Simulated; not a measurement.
A series of calculations on SiNH3BrCl3

## 1. Relaxation

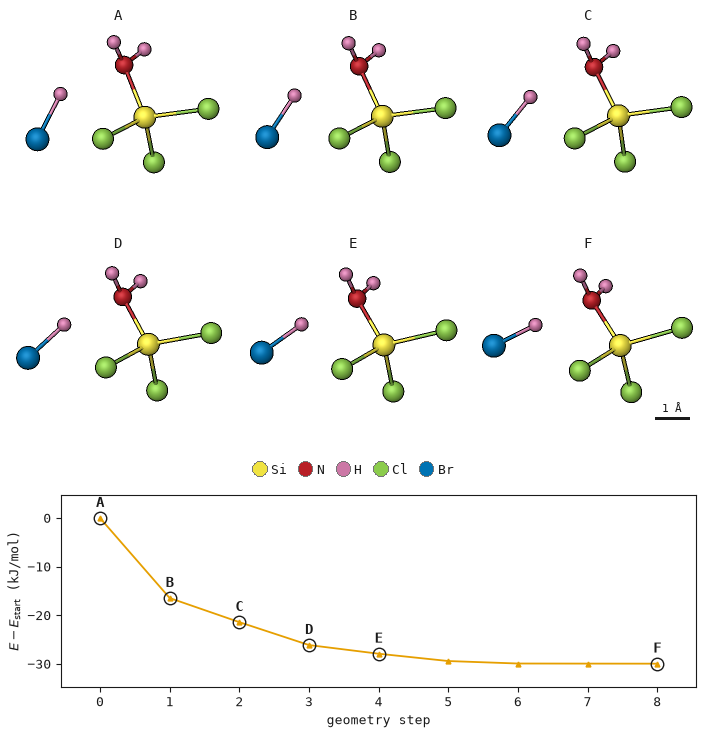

Frames of a relaxation of SiNH$_{3}$BrCl$_{3}$, marked on the history of the run. The picture is a ball-and-stick view, seen at a tilt.

The run was meant to prepare an end point of a later path (reaction) calculation, from a guessed geometry; whether the relaxed structure still is that end point isn't judged here.

Method: RKS B3LYP-D4/def2-SVP.

The input:
```yaml
crystal:
  periodic: [false, false, false]
  atoms:
    - { symbol: Si, position_ang: [-0.050443, 0.118196, 0.14196] }
    - { symbol: "N", position_ang: [-0.017839, 0.064428, 1.918965] }
    - { symbol: H, position_ang: [-0.927241, 0.072202, 2.379303] }
    - { symbol: H, position_ang: [0.598254, 0.749894, 2.355689] }
    - { symbol: Cl, position_ang: [1.858645, 0.319024, -0.561582] }
    - { symbol: Cl, position_ang: [-1.094121, 1.778561, -0.530511] }
    - { symbol: Cl, position_ang: [-1.079747, -1.498573, -0.573475] }
    - { symbol: Br, position_ang: [1.730692, -2.789125, 1.066972] }
    - { symbol: H, position_ang: [1.0298, -1.921307, 2.07318] }
basis:
  gaussian: { orbitals: def2-SVP }
hamiltonian:
  xc: b3lyp
  dispersion: d4
relax:
  f_tol: 0.03
  max_steps: 50
```

Command:
```bash
dft run input.yaml --threads 4 --pin off --max-ram 5120MiB --backend cpu --events-out ev --progress --plain --runs-dir out
```

Q: Describe the path.

A: After 8 geometry steps the energy has fallen by 29.9 kJ/mol. The largest force component goes from 1.2 to 0.01 eV/Å. Br8 moves most after the best rigid fit: 0.85 Å. By element the largest moves are Br 0.85 Å, H 0.39 Å, Cl 0.29 Å, N 0.23 Å, Si 0.18 Å. Some distances before and after: Si1–Br8 3.533 → 4.184 Å, Si1–N2 1.778 → 1.728 Å, Br8–H9 1.502 → 1.456 Å, Si1–Cl6 2.073 → 2.062 Å. Bond angles that change, for instance: Cl5–Si1–Cl7 115.3° → 111.9°, Cl6–Si1–Cl7 105.4° → 108.5°, N2–Si1–Cl6 111.0° → 113.6°. Cost: 28 s on 4 threads of Arm Neoverse V2 (shared host), peak memory 0.41 GiB. From step 0 to 1: Br8 moves most (0.19 Å), energy −16.4 kJ/mol. From step 1 to 2: Br8 moves most (0.12 Å), energy −4.96 kJ/mol. From step 2 to 3: Br8 moves most (0.17 Å), energy −4.71 kJ/mol. From step 3 to 4: Br8 moves most (0.17 Å), energy −1.78 kJ/mol. From step 4 to 8: Br8 moves most (0.24 Å), energy −2.04 kJ/mol.

Limits of the set-up: the start holds two separate molecules, 2.3 Å apart at their closest, whose relative position is a soft coordinate.

## 2. Relaxation

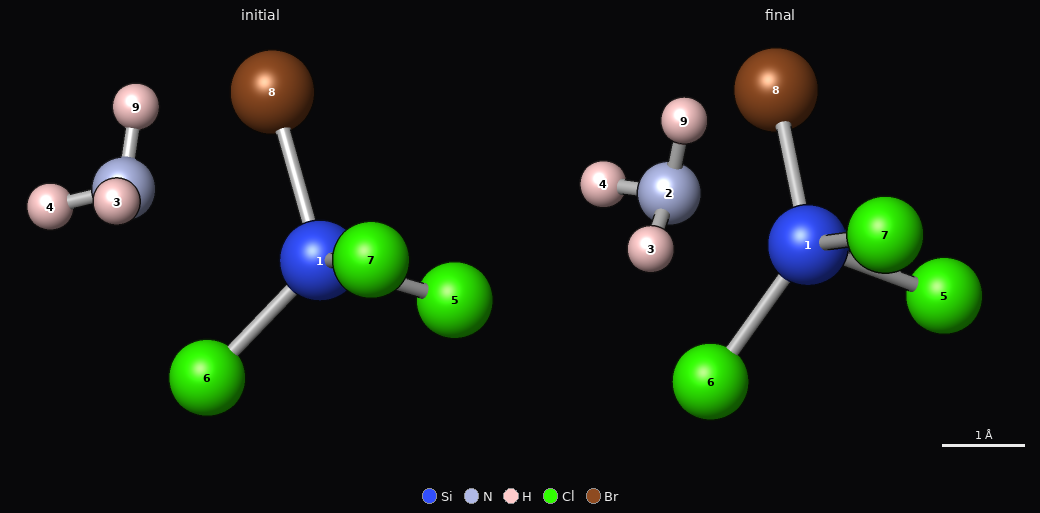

The structure of SiNH3BrCl3 before (left) and after (right) a relaxation, at one scale.

A ball-and-stick model, seen from a free direction.

The run was meant to prepare an end point of a later path (reaction) calculation, from a guessed geometry; whether the relaxed structure still is that end point isn't judged here.

The calculation used an electronic-structure code, RKS B3LYP-D4/def2-SVP. (no spin polarisation; force threshold 0.03 eV/Å; at most 50 steps)

Q: Summarise the run.

A: Over 14 accepted moves (16 points after the start) the energy falls by 3.73 kcal/mol. Largest force component: 0.57 eV/Å at the start, 0.023 eV/Å at the end. The line search rejected the trial steps at points 2, 6 of the run, counted from 0. The forces were under the threshold at step 7 (counted from 0), but the run went on from there. H3 moves most after the best rigid fit: 0.79 Å. By element the largest moves are H 0.79 Å, Si 0.50 Å, Cl 0.45 Å, N 0.38 Å, Br 0.27 Å. Near-neighbour distances that change, for instance: Si1–N2 3.018 → 2.147 Å, N2–Br8 3.189 → 2.936 Å, Si1–Cl6 2.050 → 2.104 Å, Si1–Cl5 2.065 → 2.110 Å. Bond angles that change, for instance: Cl5–Si1–Cl6 105.6° → 97.1°, Cl5–Si1–Br8 104.1° → 96.8°, Cl7–Si1–Br8 112.8° → 118.8°.

Limits of the set-up: the start holds two separate molecules, 2.8 Å apart at their closest, whose relative position is a soft coordinate.

## 3. Path

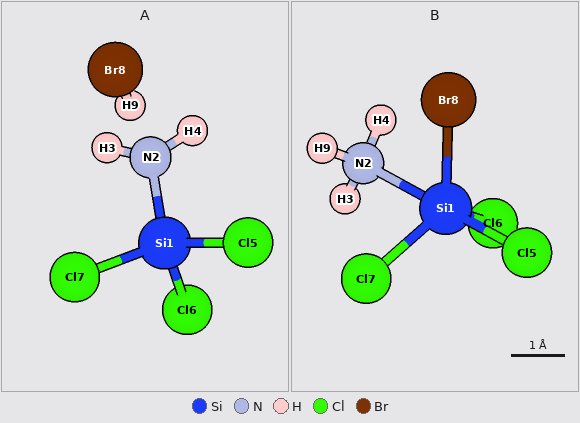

The two relaxed end points of a path for SiNH3BrCl3. The picture is a ball-and-stick view, seen from a free direction.

These are results of an electronic-structure code, RKS B3LYP-D4/def2-SVP, not measurements.

Settings: 7 movable images; climbing image; force threshold 0.05 eV/Å; iteration limit 60.

Start:
```xyz
9

Si   -0.1341    0.2573    0.0573
N     0.0640   -0.0602    1.7447
H    -0.7773   -0.2752    2.2790
H     0.6626    0.5765    2.2697
Cl    1.7384    0.4189   -0.7521
Cl   -1.1705    1.9951   -0.3390
Cl   -1.1760   -1.3147   -0.7369
Br    1.7915   -2.9784    1.8824
H     1.0496   -1.7260    1.8655
```

End:
```xyz
9

Si    0.5629   -0.2353    0.0616
N    -0.2478   -0.4739    2.0351
H    -1.2021   -0.1058    2.0748
H     0.3220    0.0274    2.7215
Cl    1.3628   -0.0022   -1.8774
Cl    0.1394    1.7953    0.4150
Cl   -1.0366   -1.4957   -0.4661
Br    2.4181   -1.1537    1.0092
H    -0.2708   -1.4629    2.2969
```

Predict the minimum-energy path and its barrier.

The energy climbs by 0.65 eV to image 3 and then falls by 0.79 eV, so the end point sits at −0.14 eV. Breaking: Br8–H9 (1.46 → 1.97 at the top → 3.00 Å). Forming: N2–H9 (1.94 → 1.10 at the top → 1.02 Å), Si1–Br8 (4.18 → 3.06 at the top → 2.28 Å). The band converged in 16 iterations. The largest component of the band force went from 3.8 to 0.026 eV/Å. The climbing image converged on the top of the path. Its vibrational analysis gives one imaginary mode (156i cm⁻¹), as a transition state must have.

Energies of the converged images:

```tsv
image	path (Å)	E (eV)
0	0.00	0.000
1	0.49	0.057
2	0.98	0.421
3	1.47	0.646
4	2.18	0.369
5	2.89	0.324
6	3.60	0.199
7	4.31	-0.021
8	5.02	-0.140
```

The geometry at the top of the path:

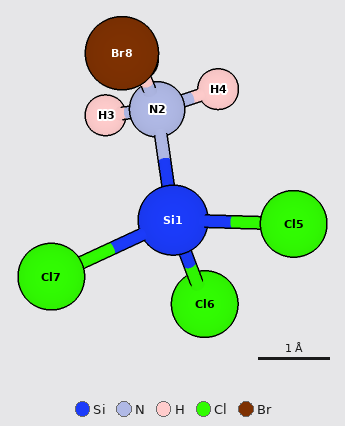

Cost: 5.4 min on 4 threads of Arm Neoverse V2, on a shared host, peak memory 0.41 GiB.
